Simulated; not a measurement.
# SiC/MgB2: a contact from a semiconductor to a metal, part 2 of 5

Wanted: barrier heights, local density of states and T(E) for SiC/MgB2. The semiconductor is SiC zinc blende(111), undoped, with its far face capped by hydrogen, and the metal is MgB2 AlB2(0001), in direct contact. After relaxation the nearest pair at the metal is B–Si at 2.68 Å, at a slant, too long for a bond. The common net has a side of 3.097 Å, which strains the semiconductor by +0.0 % and the metal by +0.9 %, against typed lattice constants near PBE's. The first steps treat the bulk crystals alone.

PBE DFT, plane waves, PAW files (the session's first sound run).

So far. Step 2 (The strained electrode, 6 atoms, electrode SiC zinc …): Little changed from the start: no atom moved by 0.005 Å and no cell edge by 0.1 %.

### Step 4. Relaxing the interfaces

System of this step: SiC/MgB2. The cell holds 21 atoms: 6 C, 6 Si, 6 B, 2 Mg and 1 H. Its edges and angles: a = 3.097 Å, b = 3.097 Å, c = 37.416 Å, α = 90.0°, β = 90.0°, γ = 120.0°. Vacuum lies along c.

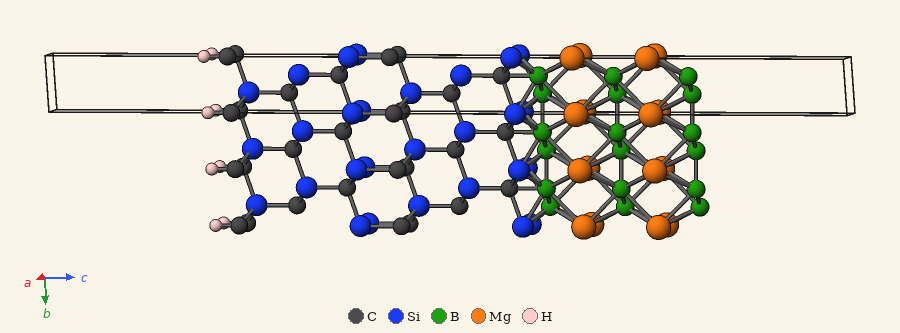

The cell of this step (carbon dark grey, silicon blue, boron green, magnesium orange, hydrogen pink). 1×3×1 cells are drawn. Some periodic images of atoms are drawn too.

The bonds at the contact set its dipole, and with it the barrier heights, so the interface is relaxed first in a short slab. The dipole correction removes the field between the unlike outer faces.

The input, input.yaml:

```yaml
crystal:
  lattice:
    - [3.097, 0.0, 0.0]
    - [-1.5485, 2.6820806755, 0.0]
    - [0.0, 0.0, 37.416438406]
  atoms:
    - { symbol: C, position: [0.0, 0.0, 0.2138097676] }
    - { symbol: Si, position: [0.33333333, 0.66666667, 0.2307065333] }
    - { symbol: C, position: [0.33333333, 0.66666667, 0.2813968302] }
    - { symbol: Si, position: [0.66666667, 0.33333333, 0.2982935959] }
    - { symbol: C, position: [0.66666667, 0.33333333, 0.3489838929] }
    - { symbol: Si, position: [0.0, 0.0, 0.3658806586] }
    - { symbol: C, position: [0.0, 0.0, 0.4171950028] }
    - { symbol: Si, position: [0.33333333, 0.66666667, 0.4340917684] }
    - { symbol: C, position: [0.33333333, 0.66666667, 0.4847820654] }
    - { symbol: Si, position: [0.66666667, 0.33333333, 0.5016788311] }
    - { symbol: C, position: [0.66666667, 0.33333333, 0.5523691281] }
    - { symbol: Si, position: [0.0, 0.0, 0.5692658937] }
    - { symbol: B, position: [0.33333333, 0.66666667, 0.5986647368] }
    - { symbol: B, position: [0.66666667, 0.33333333, 0.5986647368] }
    - { symbol: Mg, position: [0.0, 0.0, 0.6455461107] }
    - { symbol: B, position: [0.33333333, 0.66666667, 0.6924274846] }
    - { symbol: B, position: [0.66666667, 0.33333333, 0.6924274846] }
    - { symbol: Mg, position: [0.0, 0.0, 0.7393088585] }
    - { symbol: B, position: [0.33333333, 0.66666667, 0.7861902324] }
    - { symbol: B, position: [0.66666667, 0.33333333, 0.7861902324] }
    - { symbol: H, position: [0.0, 0.0, 0.1844109246] }
kpoints:
  mp_grid: { grid: [8, 8, 1] }
scf:
  occupations: { method: fermi_dirac, width: 0.1 }
  max_iter: 150
hamiltonian:
  xc: pbe
efield:
  axis: 3
  dipole_correction: true
relax:
  f_tol: 0.04
  max_steps: 60
output:
  forces: true
```

Run with:

```bash
dft run input.yaml --threads 4 --pin off --max-ram 10240MiB --backend cpu --events-out ev --progress --plain --runs-dir out
```

Numbers of over 12 decimals in the logs are rounded to 6 here.

Output:

```text
[...]
Crystal: 21 atoms, lattice volume = 310.796 Å³
Basis set: ecut = 420 eV, 6041 PW (Γ), exchange–correlation on 48×48×512 points (8 copies of the dense FFT grid, shifted against one another)
Bands: 65, of which v1, the nominal top of the filled ones, is band 44 counted from 1 (43 counted from 0)
Symmetry: 6 space group operations
[...]
k-points: 10 of 64 (time reversal used)
[...]
SCF iter   1: F=—  HF=-10116.860925 eV  |F-HF|=—  |Δ(HF+E_count)|=         —  Δρ=6.42e-3  dr2=1.34e0  ethr=1.77e-3  p=-0.149 e·Å  D=-8.66e-2 V/Å  ΔV_dip=3.24 eV  dr2_dipole=1.57e-2  V_vac-E_F(+/−)=6.06/2.82 eV  ⟨swp⟩=8.4  Hψ=3759  notcnv=0  defer=72
efield: sawtooth ramp at fractional position 0.9353 (placed from the atoms, in the widest stretch of the axis that holds none; the zero of the levels goes with the place), width 0.1000; the density the first Hamiltonian is built on has a dipole p = -0.149 e·Å; the dipole correction subtracts the counter field D = -8.66e-2 V/Å, which shifts the + side's vacuum level by +3.24 eV against the − side's; the planar-averaged density in the ramp window peaks in size at 6.0e-5 e/Å³
[...]
SCF iter   2: F=—  HF=-10119.135619 eV  |F-HF|=—  |Δ(HF+E_count)|=    2.27e0  Δρ=3.48e-2  dr2=1.79e2  ethr=1.55e-3  p=0.098 e·Å  D=5.70e-2 V/Å  ΔV_dip=-2.13 eV  dr2_dipole=2.14e2  V_vac-E_F(+/−)=5.22/7.35 eV  ⟨swp⟩=3.4  Hψ=1045  notcnv=0  defer=116  recentre
[...]
SCF iter  13: F=-10116.731764 eV  HF=-10116.731766 eV  |F-HF|=1.92e-6  |Δ(HF+E_count)|=   3.81e-6  Δρ=2.81e-5  dr2=3.35e-6  ethr=4.60e-8  p=-0.138 e·Å  D=-8.04e-2 V/Å  ΔV_dip=3.01 eV  dr2_dipole=8.86e-9  V_vac-E_F(+/−)=5.79/2.78 eV  ⟨swp⟩=5.0  Hψ=2154  notcnv=0
SCF 1 converged in 13 iterations: F = -10116.731764 eV  dr2 = 3.35e-6
[...]
relax step   1: F+E_penalty+E_count = -10116.73176421 eV  Δ(F+E_penalty+E_count) = +0.000e0 eV  max|allowed force component| = 5.147e0 eV/Å  Δτ_max = 0.0000 Å  (13 SCF iters, dr2 threshold 4.00e-5 eV, accepted)
[...]
SCF iter   1: F=—  HF=-10118.439447 eV  |F-HF|=—  |Δ(HF+E_count)|=         —  Δρ=1.63e-2  dr2=2.95e0  ethr=3.10e-3  p=-0.138 e·Å  D=-8.04e-2 V/Å  ΔV_dip=3.01 eV  dr2_dipole=3.08e-1  V_vac-E_F(+/−)=5.78/2.77 eV  ⟨swp⟩=4.8  Hψ=2119  notcnv=0  defer=74
efield: sawtooth ramp at fractional position 0.9353 (handed on by an earlier solve), width 0.1000; the density the first Hamiltonian is built on has a dipole p = -0.138 e·Å; the dipole correction subtracts the counter field D = -8.04e-2 V/Å, which shifts the + side's vacuum level by +3.01 eV against the − side's; the planar-averaged density in the ramp window peaks in size at 1.1e-5 e/Å³
[...]
SCF iter   2: F=—  HF=-10118.398106 eV  |F-HF|=—  |Δ(HF+E_count)|=   4.13e-2  Δρ=1.19e-2  dr2=2.31e0  ethr=3.10e-3  p=-0.128 e·Å  D=-7.46e-2 V/Å  ΔV_dip=2.79 eV  dr2_dipole=8.27e-2  V_vac-E_F(+/−)=6.07/3.28 eV  ⟨swp⟩=3.0  Hψ=1226  notcnv=0  defer=103
[...]
SCF iter   8: F=-10118.061164 eV  HF=-10118.061179 eV  |F-HF|=1.46e-5  |Δ(HF+E_count)|=   1.13e-5  Δρ=4.65e-5  dr2=2.10e-5  ethr=9.95e-8  p=-0.142 e·Å  D=-8.29e-2 V/Å  ΔV_dip=3.10 eV  dr2_dipole=3.38e-7  V_vac-E_F(+/−)=5.78/2.68 eV  ⟨swp⟩=4.0  Hψ=1762  notcnv=0
SCF 2 converged in 8 iterations: F = -10118.061164 eV  dr2 = 2.10e-5
relax step   2: F+E_penalty+E_count = -10118.06116423 eV  Δ(F+E_penalty+E_count) = -1.329e0 eV  max|allowed force component| = 3.111e0 eV/Å  Δτ_max = 0.1629 Å  (8 SCF iters, dr2 threshold 1.00e-4 eV, accepted)
[...]
SCF iter   7: F=-10118.804630 eV  HF=-10118.804647 eV  |F-HF|=1.78e-5  |Δ(HF+E_count)|=   5.72e-7  Δρ=3.25e-5  dr2=1.52e-5  ethr=1.15e-7  p=-0.146 e·Å  D=-8.49e-2 V/Å  ΔV_dip=3.18 eV  dr2_dipole=4.74e-6  V_vac-E_F(+/−)=5.81/2.64 eV  ⟨swp⟩=3.1  Hψ=2317  notcnv=0
SCF 3 converged in 7 iterations: F = -10118.804630 eV  dr2 = 1.52e-5
relax step   3: F+E_penalty+E_count = -10118.80462966 eV  Δ(F+E_penalty+E_count) = -7.435e-1 eV  max|allowed force component| = 1.948e0 eV/Å  Δτ_max = 0.1948 Å  (7 SCF iters, dr2 threshold 1.00e-4 eV, accepted)
[...]
relax step   4: F+E_penalty+E_count = -10119.32159102 eV  Δ(F+E_penalty+E_count) = -5.170e-1 eV  max|allowed force component| = 1.513e0 eV/Å  Δτ_max = 0.2000 Å  (9 SCF iters, dr2 threshold 1.00e-4 eV, accepted)
[...]
relax step   5: F+E_penalty+E_count = -10119.45997374 eV  Δ(F+E_penalty+E_count) = -1.384e-1 eV  max|allowed force component| = 1.516e0 eV/Å  Δτ_max = 0.0893 Å  (10 SCF iters, dr2 threshold 1.00e-4 eV, accepted)
[...]
relax step   6: F+E_penalty+E_count = -10119.76493257 eV  Δ(F+E_penalty+E_count) = -3.050e-1 eV  max|allowed force component| = 5.939e-1 eV/Å  Δτ_max = 0.2000 Å  (11 SCF iters, dr2 threshold 1.00e-4 eV, accepted)
[...]
relax step   7: F+E_penalty+E_count = -10119.80126398 eV  Δ(F+E_penalty+E_count) = -3.633e-2 eV  max|allowed force component| = 6.076e-1 eV/Å  Δτ_max = 0.1022 Å  (11 SCF iters, dr2 threshold 5.41e-5 eV, accepted)
[...]
relax step   8: F+E_penalty+E_count = -10119.81374992 eV  Δ(F+E_penalty+E_count) = -1.249e-2 eV  max|allowed force component| = 1.097e-1 eV/Å  Δτ_max = 0.0228 Å  (6 SCF iters, dr2 threshold 5.66e-5 eV, accepted)
SCF iter   1: F=—  HF=-10119.817449 eV  |F-HF|=—  |Δ(HF+E_count)|=         —  Δρ=1.44e-3  dr2=2.13e-2  ethr=2.03e-4  p=-0.119 e·Å  D=-6.95e-2 V/Å  ΔV_dip=2.60 eV  dr2_dipole=2.30e-3  V_vac-E_F(+/−)=5.84/3.24 eV  ⟨swp⟩=2.4  Hψ=1193  notcnv=0  defer=119
[...]
SCF iter   9: F=-10119.815145 eV  HF=-10119.815145 eV  |F-HF|=6.83e-8  |Δ(HF+E_count)|=   3.75e-7  Δρ=2.73e-6  dr2=2.31e-8  ethr=1.15e-10  p=-0.120 e·Å  D=-6.97e-2 V/Å  ΔV_dip=2.61 eV  dr2_dipole=1.90e-12  V_vac-E_F(+/−)=5.84/3.23 eV  ⟨swp⟩=5.0  Hψ=2150  notcnv=0
SCF 9 converged in 9 iterations: F = -10119.815145 eV  dr2 = 2.31e-8
relax step   9: F+E_penalty+E_count = -10119.81514506 eV  Δ(F+E_penalty+E_count) = -1.395e-3 eV  max|allowed force component| = 1.754e-2 eV/Å  Δτ_max = 0.0170 Å  (9 SCF iters, accepted)
SCF converged after 9 iterations
Free energy (F): -10119.815145 eV
[...]
Internal energy: -10119.733160 eV  (E = F + TS)
E sigma→0 (E₀):  -10119.774152 eV
Entropy (-TS):   -0.081985 eV (-3.904 meV/atom)
Fermi energy:    4.700817 eV
Dipole field:    D = -0.069721 V/Å  (p = -0.119750 e·Å, saw-weighted, corrected)
Work function:   Φ+ = 5.8363 eV   Φ− = 3.2277 eV
Levels:          The Fermi level and band energies are counted from a zero that moves with the ramp; work functions are not
[...]
--- Forces (eV/Å), atoms counted from 1 ---
  atom   1  C     -0.00000000     0.00000000    -0.00090801
  atom   2  Si     0.00000000    -0.00000000    -0.00257845
  atom   3  C     -0.00000000     0.00000000     0.00153008
  atom   4  Si     0.00000000    -0.00000000     0.00155755
  atom   5  C     -0.00000000     0.00000000    -0.00769456
  atom   6  Si     0.00000000    -0.00000000     0.00540331
  atom   7  C     -0.00000000     0.00000000    -0.00719565
  atom   8  Si     0.00000000    -0.00000000     0.00460682
  atom   9  C     -0.00000000     0.00000000    -0.00342430
  atom  10  Si     0.00000000    -0.00000000    -0.00329718
  atom  11  C     -0.00000000     0.00000000     0.01753287
  atom  12  Si     0.00000000    -0.00000000     0.00372993
  atom  13  B     -0.00000000     0.00000000    -0.01414185
  atom  14  B      0.00000000    -0.00000000    -0.01292406
  atom  15  Mg     0.00000000    -0.00000000     0.00857130
  atom  16  B     -0.00000000     0.00000000    -0.00203705
  atom  17  B      0.00000000    -0.00000000     0.01056311
  atom  18  Mg     0.00000000    -0.00000000    -0.00229152
  atom  19  B     -0.00000000     0.00000000     0.01444776
  atom  20  B      0.00000000    -0.00000000    -0.01047322
  atom  21  H      0.00000000    -0.00000000    -0.00115527
  max |Σ_I F_I| component: 1.78e-4 eV/Å
--- Relaxed structure (9 steps of the walk, 9 accepted, 0 SCFs on fresh bases) ---
  F+E_penalty+E_count = -10119.81514506 eV   max|allowed force component| = 1.754e-2 eV/Å
  atoms:
    - { symbol: C, position: [-1.1581869988716689e-17, 0, 0.205175] }
    - { symbol: Si, position: [0.333333, 0.666667, 0.221107] }
    - { symbol: C, position: [0.333333, 0.666667, 0.271757] }
    - { symbol: Si, position: [0.666667, 0.333333, 0.288682] }
    - { symbol: C, position: [0.666667, 0.333333, 0.339359] }
    - { symbol: Si, position: [-1.2927907801460932e-17, 0, 0.356242] }
    - { symbol: C, position: [-1.3768097301040475e-17, 0, 0.406930] }
    - { symbol: Si, position: [0.333333, 0.666667, 0.423800] }
    - { symbol: C, position: [0.333333, 0.666667, 0.474501] }
    - { symbol: Si, position: [0.666667, 0.333333, 0.491328] }
    - { symbol: C, position: [0.666667, 0.333333, 0.542088] }
    - { symbol: Si, position: [-1.1446538745231315e-17, 0, 0.560732] }
    - { symbol: B, position: [0.333333, 0.666667, 0.614070] }
    - { symbol: B, position: [0.666667, 0.333333, 0.614787] }
    - { symbol: Mg, position: [2.1127356149189252e-17, 0, 0.661297] }
    - { symbol: B, position: [0.333333, 0.666667, 0.708408] }
    - { symbol: B, position: [0.666667, 0.333333, 0.707876] }
    - { symbol: Mg, position: [2.210509381473256e-17, 0, 0.755789] }
    - { symbol: B, position: [0.333333, 0.666667, 0.801177] }
    - { symbol: B, position: [0.666667, 0.333333, 0.801563] }
    - { symbol: H, position: [-1.1796493131547458e-17, 0, 0.175616] }
```

Wall time 44 s (4 threads of Arm Neoverse V2, shared host); peak memory 0.8 GiB; 2.8 min of CPU time.

Relaxation path:

```
step  energy less that of the first step (eV)  largest force component (eV/Å)
   1                                   0.0000                          5.1467
   2                                  -1.3294                          3.1107
   3                                  -2.0729                          1.9481
   4                                  -2.5898                          1.5131
   5                                  -2.7282                          1.5161
   6                                  -3.0332                          0.5939
   7                                  -3.0695                          0.6076
   8                                  -3.0820                          0.1097
   9                                  -3.0834                          0.0175
```

Forces are held to the 6 operations that the run works with; a distortion that breaks them can't arise in this run.

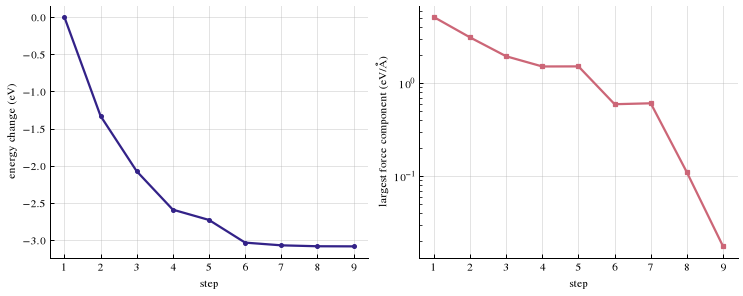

Energy and largest force along the relaxation.

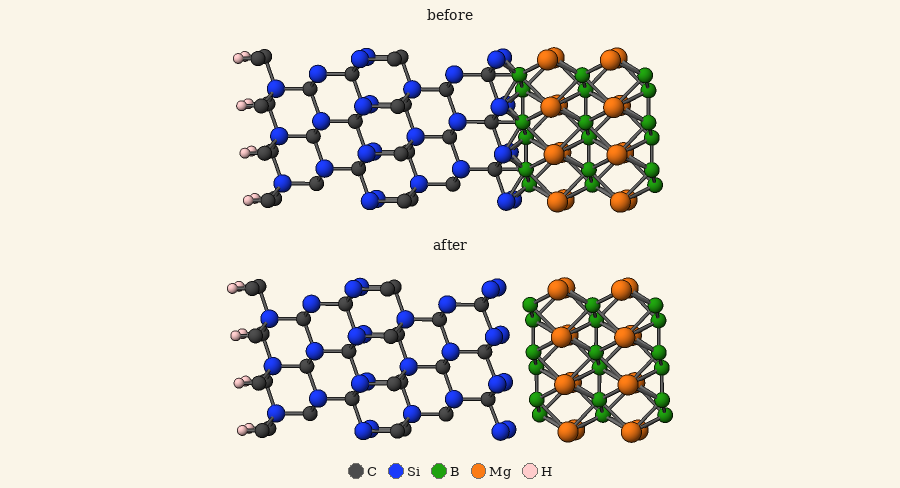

The structure before and after the relaxation, drawn at the same scale. Bonds to atoms that aren't drawn are left out.

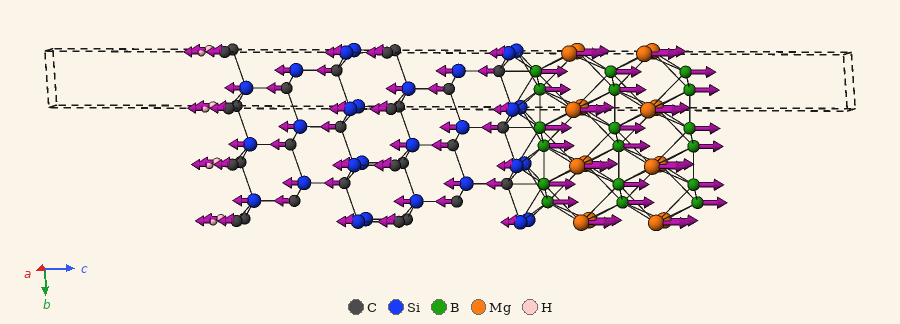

Displacements in the relaxation, exaggerated; the longest in the cell stands for 0.62 Å. 1×3×1 cells are drawn. Some periodic images of atoms are drawn too.

The atoms that moved most (Å):

```
atom     dx     dy     dz  length
Mg18  0.000  0.000  0.617   0.617
 B14  0.000  0.000  0.603   0.603
 B16  0.000  0.000  0.598   0.598
Mg15  0.000  0.000  0.589   0.589
 B17  0.000  0.000  0.578   0.578
 B13  0.000  0.000  0.576   0.576
 B20  0.000  0.000  0.575   0.575
 B19  0.000  0.000  0.561   0.561
```

This step gave:

```yaml
free_energy: -10119.8151 eV
fermi_energy: 4.701 eV
work_function_upper_face: 5.836 eV
work_function_lower_face: 3.228 eV
dipole_moment: -0.1198 e·Å
dipole_field: -0.06972 V/Å
```

The largest force component on a free atom ends at 0.018 eV/Å. The work functions of the outer faces are 3.23 and 5.84 eV.

[end of part 2 of 5]

[Logs are printed without paths, hosts, clocks, repeated set-up lines and the standing remarks that a program may print on its own settings, such as how far it seeks lower states.]

[Hosts, paths, dates, database ids (printed as entryN), source tags and the programs' standing remarks are cut or masked in the printed files.]
